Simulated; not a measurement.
# CdF2 (model cell, started as CdI2 type): following an unstable mode, part 2 of 3

Which phase does CdF2 (model cell, started as CdI2 type) fall into along its unstable mode, and how much energy does it gain?

DFT LDA, scalar-relativistic, plane waves, PAW.

So far, highest frequency on the path or at a solved wavevector (cm⁻¹): step 2 (phonons on a q mesh) 424. Also lowest frequency on the path (cm⁻¹): step 2 -70.8.

The structure was built from a prototype and need not be the compound's stable phase.

**6. Relaxation from the frozen mode**

Starting from the lowest point found, all atoms and the cell are let go, so that strain and other modes of the same symmetry can join in.

Input file input.yaml:

```yaml
crystal:
  lattice:
    - [-3.4541893859, 0.0, 0.0]
    - [0.0, 0.0, -3.9035812096]
    - [-1.0e-10, -5.9828315153, 0.0]
  atoms:
    - { symbol: Cd, position: [0.0, -0.0358616465, 0.0002953338] }
    - { symbol: Cd, position: [0.5, 0.0358616465, 0.4997046662] }
    - { symbol: F, position: [0.5, 0.7461897156, 0.1769280847] }
    - { symbol: F, position: [1.0, 0.7603269285, 0.6564052486] }
    - { symbol: F, position: [0.0, 0.2538102844, 0.3230719153] }
    - { symbol: F, position: [0.5, 0.2396730715, 0.8435947514] }
kpoints:
  mp_grid: { grid: [6, 6, 4] }
hamiltonian:
  xc: lda
scf:
  occupations: { method: fixed }
output:
  forces: true
  stress: true
  eigenvalues: true
relax:
  adjacent_minimum: "off"
  f_tol: 0.002
  max_steps: 120
  cell: { stress_tol: 0.03 }
```

Command:

```console
$ dft run input.yaml --threads 4 --pin off --max-ram 7168MiB --backend cpu --events-out ev --progress --plain --runs-dir out
```

Numbers of over 12 decimals in the logs are rounded to 6 here.

The log of the run:

```text
[...]
Crystal: 6 atoms, lattice volume = 80.671 Å³
Basis set: ecut = 420 eV, 1565 PW (Γ)
Bands: 41, of which v1, the nominal top of the filled ones, is band 34 counted from 1 (33 counted from 0)
Symmetry: 4 space group operations
[...]
k-points: 56 of 144
[...]
SCF iter   1: F=—  HF=-19412.002486 eV  |F-HF|=—  |Δ(HF+E_count)|=         —  Δρ=2.27e-2  dr2=3.02e-1  ethr=1.77e-3  ⟨swp⟩=4.3  Hψ=7327  notcnv=0  defer=276
[...]
SCF iter   8: F=-19411.912028 eV  HF=-19411.912028 eV  |F-HF|=2.64e-9  |Δ(HF+E_count)|=   7.34e-9  Δρ=3.75e-6  dr2=1.31e-8  ethr=1.47e-10  ⟨swp⟩=9.6  Hψ=10274  notcnv=0
SCF 1 converged in 8 iterations: F = -19411.912028 eV  dr2 = 1.31e-8
[...]
relax step   1: F+E_penalty+E_count = -19411.91202811 eV  Δ(F+E_penalty+E_count) = +0.000e0 eV  max|allowed force component| = 3.606e-2 eV/Å  Δτ_max = 0.0000 Å  P = -0.543 GPa  Ω = 80.671 Å³  (8 SCF iters, dr2 threshold 1.00e-7 eV, accepted)
Crystal: 6 atoms, lattice volume = 80.201 Å³
[...]
iter 1 solved again at ethr=1.49e-6 eV; its pass at ethr=3.10e-3 eV (dr2=1.01e-3 eV) is discarded
[...]
SCF iter   5: F=-19411.915515 eV  HF=-19411.915515 eV  |F-HF|=3.62e-8  |Δ(HF+E_count)|=   5.78e-7  Δρ=1.89e-5  dr2=1.93e-7  ethr=8.82e-10  ⟨swp⟩=8.7  Hψ=10448  notcnv=0
SCF 2 converged in 5 iterations: F = -19411.915515 eV  dr2 = 1.93e-7
relax step   2: F+E_penalty+E_count = -19411.91551518 eV  Δ(F+E_penalty+E_count) = -3.487e-3 eV  max|allowed force component| = 1.601e-2 eV/Å  Δτ_max = 0.0037 Å  P = -0.004 GPa  Ω = 80.201 Å³  energy of the carried Pulay correction = +2.487e-3 eV  (5 SCF iters, dr2 threshold 6.00e-7 eV, accepted)
Crystal: 6 atoms, lattice volume = 80.137 Å³
[...]
SCF iter   5: F=-19411.916271 eV  HF=-19411.916271 eV  |F-HF|=3.23e-9  |Δ(HF+E_count)|=   9.00e-7  Δρ=5.00e-6  dr2=2.49e-8  ethr=8.87e-11  ⟨swp⟩=8.0  Hψ=11949  notcnv=0
SCF 3 converged in 5 iterations: F = -19411.916271 eV  dr2 = 2.49e-8
relax step   3: F+E_penalty+E_count = -19411.91627103 eV  Δ(F+E_penalty+E_count) = -7.558e-4 eV  max|allowed force component| = 2.138e-2 eV/Å  Δτ_max = 0.0067 Å  P = +0.093 GPa  Ω = 80.137 Å³  energy of the carried Pulay correction = +2.828e-3 eV  (5 SCF iters, dr2 threshold 6.03e-8 eV, accepted)
[... from here on, the SCF cycles and remarks between the steps are left out ...]
relax step   4: F+E_penalty+E_count = -19411.91916266 eV  Δ(F+E_penalty+E_count) = -2.892e-3 eV  max|allowed force component| = 4.546e-2 eV/Å  Δτ_max = 0.0265 Å  P = +0.240 GPa  Ω = 79.834 Å³  energy of the carried Pulay correction = +4.443e-3 eV  (7 SCF iters, dr2 threshold 8.57e-8 eV, accepted)
relax step   5: F+E_penalty+E_count = -19411.96146837 eV  Δ(F+E_penalty+E_count) = -4.231e-2 eV  max|allowed force component| = 3.206e-1 eV/Å  Δτ_max = 0.1753 Å  P = -0.193 GPa  Ω = 78.311 Å³  energy of the carried Pulay correction = +1.266e-2 eV  (8 SCF iters, dr2 threshold 2.86e-7 eV, accepted)
relax step   6: F+E_penalty+E_count = -19412.12416453 eV  Δ(F+E_penalty+E_count) = -1.627e-1 eV  max|allowed force component| = 5.173e-1 eV/Å  Δτ_max = 0.1946 Å  P = -1.188 GPa  Ω = 76.508 Å³  energy of the carried Pulay correction = +2.258e-2 eV  (8 SCF iters, dr2 threshold 6.00e-7 eV, accepted)
relax step   7: F+E_penalty+E_count = -19412.26863323 eV  Δ(F+E_penalty+E_count) = -1.445e-1 eV  max|allowed force component| = 3.121e-1 eV/Å  Δτ_max = 0.2000 Å  P = -0.416 GPa  Ω = 75.846 Å³  energy of the carried Pulay correction = +2.628e-2 eV  (8 SCF iters, dr2 threshold 6.00e-7 eV, accepted)
relax step   8: F+E_penalty+E_count = -19412.23385400 eV  Δ(F+E_penalty+E_count) = +3.478e-2 eV  max|allowed force component| = 4.873e-1 eV/Å  Δτ_max = 0.0534 Å  P = -0.834 GPa  Ω = 76.631 Å³  energy of the carried Pulay correction = +2.189e-2 eV  (6 SCF iters, dr2 threshold 6.00e-7 eV, rejected (line search))
relax step   9: F+E_penalty+E_count = -19412.28834068 eV  Δ(F+E_penalty+E_count) = -1.971e-2 eV  max|allowed force component| = 7.391e-2 eV/Å  Δτ_max = 0.0312 Å  P = +0.053 GPa  Ω = 75.482 Å³  energy of the carried Pulay correction = +2.833e-2 eV  (11 SCF iters, accepted)
relax step  10: F+E_penalty+E_count = -19412.29455665 eV  Δ(F+E_penalty+E_count) = -6.216e-3 eV  max|allowed force component| = 4.553e-2 eV/Å  Δτ_max = 0.0635 Å  P = +0.344 GPa  Ω = 75.897 Å³  energy of the carried Pulay correction = +2.599e-2 eV  (7 SCF iters, dr2 threshold 5.33e-7 eV, accepted)
relax step  11: F+E_penalty+E_count = -19412.29429882 eV  Δ(F+E_penalty+E_count) = +2.578e-4 eV  max|allowed force component| = 4.201e-3 eV/Å  Δτ_max = 0.0052 Å  P = +0.007 GPa  Ω = 76.054 Å³  energy of the carried Pulay correction = +2.511e-2 eV  (5 SCF iters, dr2 threshold 5.98e-7 eV, accepted)
relax step  12: F+E_penalty+E_count = -19412.29416362 eV  Δ(F+E_penalty+E_count) = +1.352e-4 eV  max|allowed force component| = 6.423e-4 eV/Å  Δτ_max = 0.0020 Å  P = +0.007 GPa  Ω = 76.081 Å³  energy of the carried Pulay correction = +2.496e-2 eV  (6 SCF iters, dr2 threshold 4.23e-9 eV, accepted)
relax step  13: F+E_penalty+E_count = -19412.34596856 eV  Δ(F+E_penalty+E_count) = -5.180e-2 eV  max|allowed force component| = 5.769e-3 eV/Å  Δτ_max = 0.0000 Å  P = +0.895 GPa  Ω = 76.081 Å³  stress off target by 2.38e0 GPa  SCF on the basis re-selected at this cell (its energy is not comparable with the rows above)  (8 SCF iters)
relax step  14: F+E_penalty+E_count = -19412.39011224 eV  Δ(F+E_penalty+E_count) = -4.414e-2 eV  max|allowed force component| = 2.878e-2 eV/Å  Δτ_max = 0.0989 Å  P = +0.532 GPa  Ω = 77.104 Å³  energy of the carried Pulay correction = -5.647e-3 eV  (7 SCF iters, dr2 threshold 6.00e-7 eV, accepted)
relax step  15: F+E_penalty+E_count = -19412.39551903 eV  Δ(F+E_penalty+E_count) = -5.407e-3 eV  max|allowed force component| = 3.320e-2 eV/Å  Δτ_max = 0.1015 Å  P = -0.866 GPa  Ω = 77.802 Å³  energy of the carried Pulay correction = -9.348e-3 eV  (7 SCF iters, dr2 threshold 6.00e-7 eV, accepted)
relax step  16: F+E_penalty+E_count = -19412.40365909 eV  Δ(F+E_penalty+E_count) = -8.140e-3 eV  max|allowed force component| = 3.751e-2 eV/Å  Δτ_max = 0.0186 Å  P = +0.321 GPa  Ω = 76.929 Å³  energy of the carried Pulay correction = -4.605e-3 eV  (6 SCF iters, dr2 threshold 6.00e-7 eV, accepted)
[...]
relax step  20: F+E_penalty+E_count = -19412.45137948 eV  Δ(F+E_penalty+E_count) = -4.876e-2 eV  max|allowed force component| = 3.245e-3 eV/Å  Δτ_max = 0.0000 Å  P = +0.893 GPa  Ω = 77.177 Å³  stress off target by 2.36e0 GPa  SCF on the basis re-selected at this cell (its energy is not comparable with the rows above)  (8 SCF iters)
relax step  21: F+E_penalty+E_count = -19412.50904554 eV  Δ(F+E_penalty+E_count) = -5.767e-2 eV  max|allowed force component| = 7.676e-2 eV/Å  Δτ_max = 0.1632 Å  P = +0.867 GPa  Ω = 75.978 Å³  energy of the carried Pulay correction = +6.330e-3 eV  (8 SCF iters, dr2 threshold 6.00e-7 eV, accepted)
relax step  22: F+E_penalty+E_count = -19412.57167385 eV  Δ(F+E_penalty+E_count) = -6.263e-2 eV  max|allowed force component| = 2.364e-1 eV/Å  Δτ_max = 0.1682 Å  P = -0.006 GPa  Ω = 74.530 Å³  energy of the carried Pulay correction = +1.297e-2 eV  (8 SCF iters, dr2 threshold 6.00e-7 eV, accepted)
relax step  23: F+E_penalty+E_count = -19412.52373433 eV  Δ(F+E_penalty+E_count) = +4.794e-2 eV  max|allowed force component| = 5.534e-1 eV/Å  Δτ_max = 0.1571 Å  P = +2.230 GPa  Ω = 72.399 Å³  energy of the carried Pulay correction = +2.102e-2 eV  (8 SCF iters, dr2 threshold 6.00e-7 eV, rejected (line search))
relax step  24: F+E_penalty+E_count = -19412.61981679 eV  Δ(F+E_penalty+E_count) = -4.814e-2 eV  max|allowed force component| = 1.014e-1 eV/Å  Δτ_max = 0.0953 Å  P = +0.120 GPa  Ω = 73.871 Å³  energy of the carried Pulay correction = +1.568e-2 eV  (11 SCF iters, accepted)
relax step  25: F+E_penalty+E_count = -19412.63415674 eV  Δ(F+E_penalty+E_count) = -1.434e-2 eV  max|allowed force component| = 9.512e-3 eV/Å  Δτ_max = 0.0898 Å  P = -0.176 GPa  Ω = 73.808 Å³  energy of the carried Pulay correction = +1.594e-2 eV  (6 SCF iters, dr2 threshold 6.00e-7 eV, accepted)
relax step  26: F+E_penalty+E_count = -19412.63496131 eV  Δ(F+E_penalty+E_count) = -8.046e-4 eV  max|allowed force component| = 1.868e-3 eV/Å  Δτ_max = 0.0131 Å  P = +0.072 GPa  Ω = 73.673 Å³  energy of the carried Pulay correction = +1.646e-2 eV  (6 SCF iters, dr2 threshold 1.58e-7 eV, accepted)
relax step  27: F+E_penalty+E_count = -19412.63484112 eV  Δ(F+E_penalty+E_count) = +1.202e-4 eV  max|allowed force component| = 2.692e-4 eV/Å  Δτ_max = 0.0019 Å  P = +0.001 GPa  Ω = 73.709 Å³  energy of the carried Pulay correction = +1.632e-2 eV  (5 SCF iters, dr2 threshold 1.92e-8 eV, accepted)
relax step  28: F+E_penalty+E_count = -19412.68307080 eV  Δ(F+E_penalty+E_count) = -4.823e-2 eV  max|allowed force component| = 1.684e-3 eV/Å  Δτ_max = 0.0000 Å  P = +1.207 GPa  Ω = 73.709 Å³  stress off target by 2.61e0 GPa  SCF on the basis re-selected at this cell (its energy is not comparable with the rows above)  (7 SCF iters)
relax step  29: F+E_penalty+E_count = -19412.69665298 eV  Δ(F+E_penalty+E_count) = -1.358e-2 eV  max|allowed force component| = 3.597e-3 eV/Å  Δτ_max = 0.0129 Å  P = +0.308 GPa  Ω = 74.101 Å³  energy of the carried Pulay correction = -2.128e-3 eV  (5 SCF iters, dr2 threshold 6.00e-7 eV, accepted)
relax step  30: F+E_penalty+E_count = -19412.69613467 eV  Δ(F+E_penalty+E_count) = +5.183e-4 eV  max|allowed force component| = 1.150e-3 eV/Å  Δτ_max = 0.0022 Å  P = -0.023 GPa  Ω = 74.269 Å³  energy of the carried Pulay correction = -3.088e-3 eV  (4 SCF iters, dr2 threshold 6.00e-7 eV, accepted)
relax step  31: F+E_penalty+E_count = -19412.69621545 eV  Δ(F+E_penalty+E_count) = -8.077e-5 eV  max|allowed force component| = 5.147e-5 eV/Å  Δτ_max = 0.0002 Å  P = -0.001 GPa  Ω = 74.256 Å³  energy of the carried Pulay correction = -3.010e-3 eV  (5 SCF iters, dr2 threshold 2.43e-9 eV, accepted)
relax step  32: F+E_penalty+E_count = -19412.70222254 eV  Δ(F+E_penalty+E_count) = -6.007e-3 eV  max|allowed force component| = 1.084e-3 eV/Å  Δτ_max = 0.0000 Å  P = +0.133 GPa  Ω = 74.256 Å³  stress off target by 4.43e-1 GPa  SCF on the basis re-selected at this cell (its energy is not comparable with the rows above)  (6 SCF iters)
relax step  33: F+E_penalty+E_count = -19412.70249222 eV  Δ(F+E_penalty+E_count) = -2.697e-4 eV  max|allowed force component| = 7.695e-4 eV/Å  Δτ_max = 0.0027 Å  P = +0.006 GPa  Ω = 74.324 Å³  energy of the carried Pulay correction = -4.007e-4 eV  (4 SCF iters, dr2 threshold 4.90e-7 eV, accepted)
relax step  34: F+E_penalty+E_count = -19412.70310286 eV  Δ(F+E_penalty+E_count) = -6.106e-4 eV  max|allowed force component| = 5.639e-4 eV/Å  Δτ_max = 0.0000 Å  P = +0.010 GPa  Ω = 74.324 Å³  stress off target by 9.06e-2 GPa  SCF on the basis re-selected at this cell (its energy is not comparable with the rows above)  (6 SCF iters)
relax step  35: F+E_penalty+E_count = -19412.70312552 eV  Δ(F+E_penalty+E_count) = -2.267e-5 eV  max|allowed force component| = 1.347e-4 eV/Å  Δτ_max = 0.0008 Å  P = +0.002 GPa  Ω = 74.328 Å³  energy of the carried Pulay correction = -2.114e-5 eV  (3 SCF iters, dr2 threshold 2.05e-8 eV, accepted)
[...]
SCF iter   5: F=-19412.703141 eV  HF=-19412.703141 eV  |F-HF|=3.64e-12  |Δ(HF+E_count)|=  2.91e-11  Δρ=9.20e-8  dr2=4.01e-12  ethr=1.00e-12  ⟨swp⟩=10.0  Hψ=11689  notcnv=0
SCF 36 converged in 5 iterations: F = -19412.703141 eV  dr2 = 4.01e-12
relax step  36: F+E_penalty+E_count = -19412.70314099 eV  Δ(F+E_penalty+E_count) = -1.547e-5 eV  max|allowed force component| = 8.499e-5 eV/Å  Δτ_max = 0.0000 Å  P = +0.002 GPa  Ω = 74.328 Å³  stress off target by 2.47e-2 GPa  SCF on the basis re-selected at this cell (its energy is not comparable with the rows above)  (5 SCF iters)
[...]
SCF converged after 5 iterations
Free energy (F): -19412.703141 eV
[...]
Internal energy: -19412.703141 eV  (E = F + TS)
E sigma→0 (E₀):  -19412.703141 eV
Fermi energy:    6.810081 eV
[...]
--- Forces (eV/Å), atoms counted from 1 ---
  atom   1  Cd    -0.00000000    -0.00002371     0.00001409
  atom   2  Cd     0.00000000     0.00002371    -0.00001409
  atom   3  F      0.00000000     0.00008384     0.00002547
  atom   4  F      0.00000000     0.00005059    -0.00008499
  atom   5  F     -0.00000000    -0.00008384    -0.00002547
  atom   6  F     -0.00000000    -0.00005059     0.00008499
  max |Σ_I F_I| component: 1.36e-20 eV/Å
--- Stress (GPa, compression-positive) ---
       -0.001681       0.000000       0.000000
        0.000000       0.014868       0.017308
        0.000000       0.017308      -0.005811
  P = ⅓ Tr σ = 0.0025 GPa (0.025 kbar)
--- Band table (eV; the first three rows and the last of 56) ---
  k-point 0: bands = [... 30 lower, 6.4039, 6.4059, 6.7121, 6.7126, 9.8026, 14.9627, 16.4607, 18.3840, ... 3 higher]
  k-point 1: bands = [... 30 lower, 6.3833, 6.3856, 6.6409, 6.6414, 10.5684, 13.8729, 16.5604, 18.4689, ... 3 higher]
  k-point 2: bands = [... 30 lower, 6.4812, 6.4812, 6.4816, 6.4816, 12.1255, 12.1255, 17.2622, 17.2622, ... 3 higher]
  k-point 55: bands = [... 30 lower, 6.7115, 6.7115, 6.7133, 6.7133, 14.9627, 14.9627, 16.4606, 16.4606, ... 3 higher]
--- Relaxed structure (30 steps of the walk, 28 accepted, 6 SCFs on fresh bases) ---
  F+E_penalty+E_count = -19412.70314099 eV   max|allowed force component| = 8.499e-5 eV/Å   (the final SCF, on the basis selected at the relaxed cell)
  cell:  # Å, volume = 74.3283 Å³
    - [-3.746094, 3.1307030691058166e-11, 0]
    - [-1.004790007450808e-11, -1.202298, -3.547293]
    - [-5.196525037376573e-11, -6.217987, -1.842704]
  atoms:
    - { symbol: Cd, position: [0, -1.159433428714535e-6, -3.0899828540929564e-7] }
    - { symbol: Cd, position: [0.500000, 1.1594334285991437e-6, 0.500000] }
    - { symbol: F, position: [0.500000, 0.749936, 0.249991] }
    - { symbol: F, position: [1.000000, 0.749931, 0.749991] }
    - { symbol: F, position: [0, 0.250064, 0.250009] }
    - { symbol: F, position: [0.500000, 0.250069, 0.750009] }
```

The job ended after 92 s (4 threads of Arm Neoverse V2, shared host; peak memory 0.46 GiB; 5.9 min of CPU time).

Step by step (22 of 36):

| step | energy less that of the first step (eV) | largest force component (eV/Å) | pressure (GPa) | volume (Å³) |
| --- | --- | --- | --- | --- |
| 1 | 0.0000 | 0.0361 | -0.54 | 80.67 |
| 3 | -0.0042 | 0.0214 | 0.09 | 80.14 |
| 4 | -0.0071 | 0.0455 | 0.24 | 79.83 |
| 6 | -0.2121 | 0.5173 | -1.19 | 76.51 |
| 8 | -0.3218 | 0.4873 | -0.83 | 76.63 |
| 9 | -0.3763 | 0.0739 | 0.05 | 75.48 |
| 11 | -0.3823 | 0.0042 | 0.01 | 76.05 |
| 13* | -0.4339 | 0.0058 | 0.89 | 76.08 |
| 14 | -0.4781 | 0.0288 | 0.53 | 77.10 |
| 16 | -0.4916 | 0.0375 | 0.32 | 76.93 |
| 18 | -0.4906 | 0.0079 | -0.02 | 77.18 |
| 19 | -0.4906 | 0.0005 | 0.00 | 77.18 |
| 21 | -0.5970 | 0.0768 | 0.87 | 75.98 |
| 23 | -0.6117 | 0.5534 | 2.23 | 72.40 |
| 24 | -0.7078 | 0.1014 | 0.12 | 73.87 |
| 26 | -0.7229 | 0.0019 | 0.07 | 73.67 |
| 28* | -0.7710 | 0.0017 | 1.21 | 73.71 |
| 29 | -0.7846 | 0.0036 | 0.31 | 74.10 |
| 31 | -0.7842 | 0.0001 | 0.00 | 74.26 |
| 33 | -0.7905 | 0.0008 | 0.01 | 74.32 |
| 34* | -0.7911 | 0.0006 | 0.01 | 74.32 |
| 36* | -0.7911 | 0.0001 | 0.00 | 74.33 |

Relaxation steps marked * repeat the geometry before them on a plane-wave basis chosen anew for their cell, so energy and pressure can jump there. Other such steps can lie between the rows shown. Relaxation steps 8, 23 were tried and not accepted.

Forces are held to the 4 operations that the run works with; a distortion that breaks them can't arise in this run.

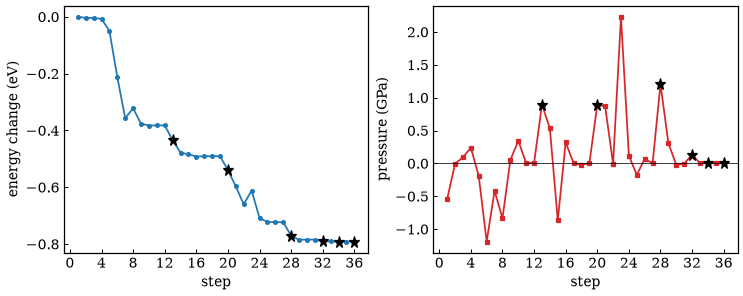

Energy and pressure along the relaxation. Stars mark steps on a basis chosen anew.

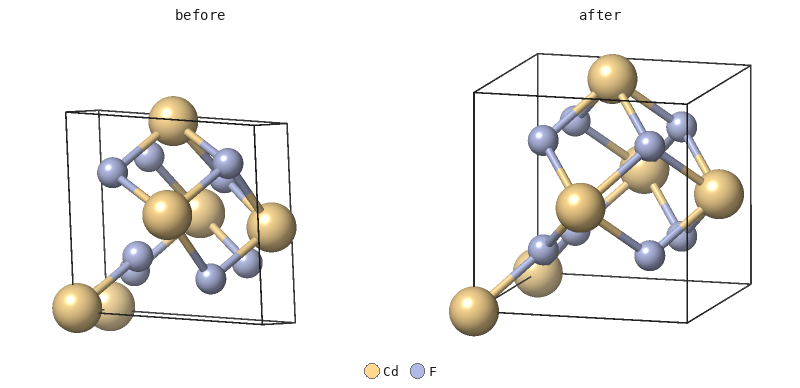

Before and after, at one scale. Bonds to atoms that aren't drawn are left out.

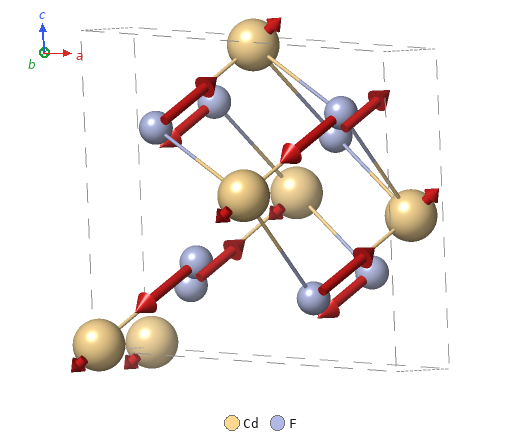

Displacements in the relaxation, exaggerated, measured against the changing cell; the longest in the cell stands for 0.59 Å. Bonds to atoms that aren't drawn are left out. Some periodic images of atoms are drawn too.

| cell as run | before | after | change |
| --- | --- | --- | --- |
| a (Å) | 3.454 | 3.746 | +8.5 % |
| b (Å) | 3.904 | 3.746 | -4.0 % |
| c (Å) | 5.983 | 6.485 | +8.4 % |
| α (°) | 90.00 | 54.77 | -39.1 % |
| volume (Å³/atom) | 13.45 | 12.39 | -7.9 % |

The atoms that moved most (Å, as changes of fractional coordinates times the final cell):

| atom | dx | dy | dz | length |
| --- | --- | --- | --- | --- |
| F4 | 0.000 | -0.569 | -0.136 | 0.585 |
| F6 | 0.000 | 0.569 | 0.136 | 0.585 |
| F3 | 0.000 | -0.459 | -0.148 | 0.482 |
| F5 | 0.000 | 0.459 | 0.148 | 0.482 |
| Cd2 | 0.000 | 0.041 | 0.127 | 0.133 |
| Cd1 | 0.000 | -0.041 | -0.127 | 0.133 |

The relaxed structure:

```xyz
6
Lattice="-3.7461 0.0000 0.0000 0.0000 -1.2023 -3.5473 0.0000 -6.2180 -1.8427" Properties=species:S:1:pos:R:3 pbc="T T T"
Cd    0.0000    0.0000    0.0000
Cd   -1.8730   -3.1090   -0.9214
F    -1.8730   -2.4561   -3.1209
F    -3.7461   -5.5651   -4.0422
F     0.0000   -1.8552   -1.3477
F    -1.8730   -4.9642   -2.2691
```

Numbers from this step:

```yaml
pressure: 0.002459 GPa
gap_on_the_k_mesh: 2.992 eV
volume_per_atom: 12.39 Å³
```

The distorted start has space group P2_1/m; the relaxation ends in Fm-3m.

**7. The new phase in its own primitive cell**

The relaxed structure is symmetrised, reduced to its primitive cell and relaxed tightly, as its phonons need.

System of this step: CdF2 (model cell, started as CdI2 type). The structure is cubic, space group Fm-3m (No. 225). Conventional cell: a = 5.297 Å, b = 5.297 Å, c = 5.297 Å, α = 90.00°, β = 90.00°, γ = 90.00°. Nearest to Cd lie 8 F at 2.29 Å. F has 4 Cd at 2.29 Å nearest. Farther neighbours and most contacts between anions are not listed.

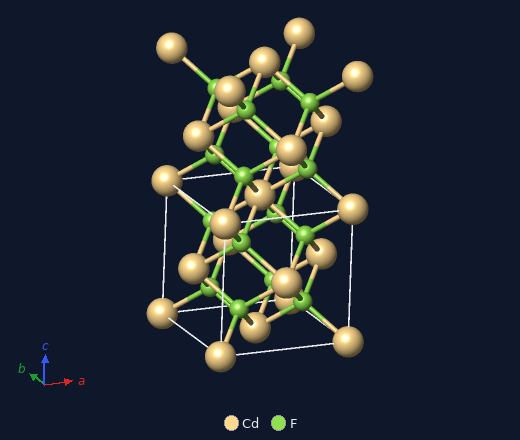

The cell of this step (cadmium orange, fluorine green). 1×1×2 conventional cells are drawn. Some periodic images of atoms are drawn too.

input.yaml, the sections that differ from step 6:

```yaml
crystal:
  lattice:
    - [0.0, 2.6486917283, 2.6486917283]
    - [2.6486917283, 0.0, 2.6486917283]
    - [2.6486917283, 2.6486917283, 0.0]
  atoms:
    - { symbol: Cd, position: [0.0, 0.0, 0.0] }
    - { symbol: F, position: [0.25, 0.25, 0.25] }
    - { symbol: F, position: [0.75, 0.75, 0.75] }
kpoints:
  mp_grid: { grid: [6, 6, 6] }
relax:
  adjacent_minimum: "off"
  f_tol: 0.001
  max_steps: 60
  cell: { stress_tol: 0.01 }
# hamiltonian, scf, output: as in step 6
```

The log of the run:

```text
[...]
Crystal: 3 atoms, lattice volume = 37.164 Å³
Basis set: ecut = 420 eV, 725 PW (Γ)
Bands: 21, of which v1, the nominal top of the filled ones, is band 17 counted from 1 (16 counted from 0)
Symmetry: 48 space group operations
[...]
k-points: 16 of 216
[...]
--- Relaxed structure (1 steps of the walk, 1 accepted, 1 SCFs on fresh bases) ---
[...]
cell:  # Å, volume = 37.1642 Å³
    - [0.0, 2.6486917283, 2.6486917283]
    - [2.6486917283, 0.0, 2.6486917283]
    - [2.6486917283, 2.6486917283, 0.0]
  atoms:
    - { symbol: Cd, position: [0.0, 0.0, 0.0] }
    - { symbol: F, position: [0.25, 0.25, 0.25] }
    - { symbol: F, position: [0.750000, 0.750000, 0.750000] }
[key lines of the parts left out:]
SCF converged after 5 iterations
Free energy (F): -9706.351826 eV
Fermi energy:    6.788727 eV
P = ⅓ Tr σ = 0.0024 GPa (0.024 kbar)
```

Elapsed: 0.66 s, on 4 threads; peak memory 0.28 GiB.

Little changed from the start: no atom moved by 0.005 Å and no cell edge by 0.1 %.

This step gave:

| Quantity | Value |
| --- | --- |
| pressure | 0.002382 GPa |
| gap on the k-mesh | 3.014 eV |
| direct gap on mesh | 3.398 eV |

The forces vanish by symmetry and the pressure is 0.002 GPa, within the tolerances set. The cell now holds 12.39 Å³/atom.

(Part 2 of 3 ends here.)

[Logs are printed without paths, hosts, clocks, repeated set-up lines and the standing remarks that a program may print on its own settings, such as how far it seeks lower states.]

[Hosts, paths, dates, database ids (printed as entryN), source tags and the programs' standing remarks are cut or masked in the printed files.]
